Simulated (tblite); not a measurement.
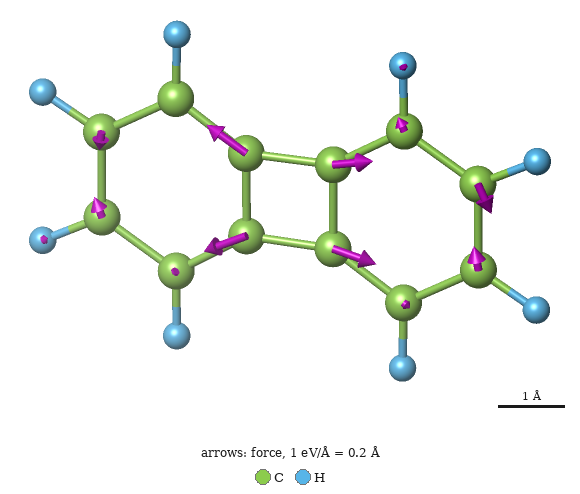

Starting geometry of C12H8 with the computed forces as purple arrows. Style: ball-and-stick. Shown at a tilt.

Theory: GFN2-xTB geometry optimisation, gas phase in tblite 0.8.0. 

Question: What follows when this structure is relaxed?

Answer: It isn't relaxed: the largest force vector, on a C atom, is 3.87 eV/Å. The final displacements follow the starting forces only in part (cosine between the two patterns 0.43). The energy falls by 12.1 kcal/mol in 18 geometry steps. The atom that moves furthest after the best rigid fit is an H atom (0.10 Å). By element the largest moves are H 0.10 Å, C 0.07 Å. Near-neighbour distances that change, for instance: C–C 1.404 → 1.493 Å, C–C 1.434 → 1.377 Å, C–C 1.381 → 1.423 Å, C–C 1.402 → 1.423 Å. Bond angles that change, for instance: C–C–H 121.3° → 123.9°.

Time and hardware: the GFN2-xTB geometry optimisation behind this (20 atoms in its input) needed 0.14 s of wall time on 2 threads of AMD EPYC 7R13, with a peak memory of 0.18 GiB. The host was shared, so the time is rough.
